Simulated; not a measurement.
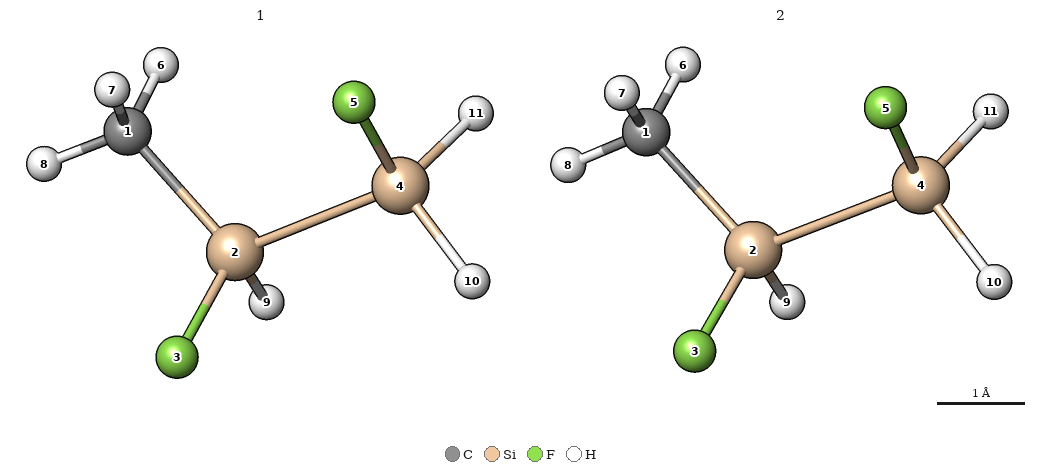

Two geometries of CH6F2Si2, drawn at one scale. One is the start of a relaxation, the other its converged end. Style: ball-and-stick. Shown at a tilt.

Theory: RKS PBE0-D4/def2-TZVP. Settings: force threshold 0.005 eV/Å; at most 150 steps.

Q: Which geometry has the lower energy?

A: Structure 2 is the relaxed one. The start comes from PBE-D4/def2-SVP. F5 moves most after the best rigid fit: 0.16 Å. Largest moves by element: F 0.16 Å, H 0.14 Å, Si 0.06 Å, C 0.03 Å. Among the contacts that change: Si2–F3 1.651 → 1.609 Å, C1–Si2 1.877 → 1.858 Å, Si2–H9 1.508 → 1.490 Å, C1–H6 1.110 → 1.094 Å. Bond angles that change, for instance: Si2–Si4–F5 106.6° → 109.7°, Si4–Si2–H9 111.1° → 108.6°, C1–Si2–Si4 109.9° → 112.3°. Over 11 geometry steps the energy falls by 8.27 kJ/mol. Largest force component: 1 eV/Å at the start, 0.0042 eV/Å at the end. The run took about 80 core-seconds on a shared host.

Hardware used: 4 threads of Intel Xeon 6975P-C. The machine was shared, and the program was a development build.
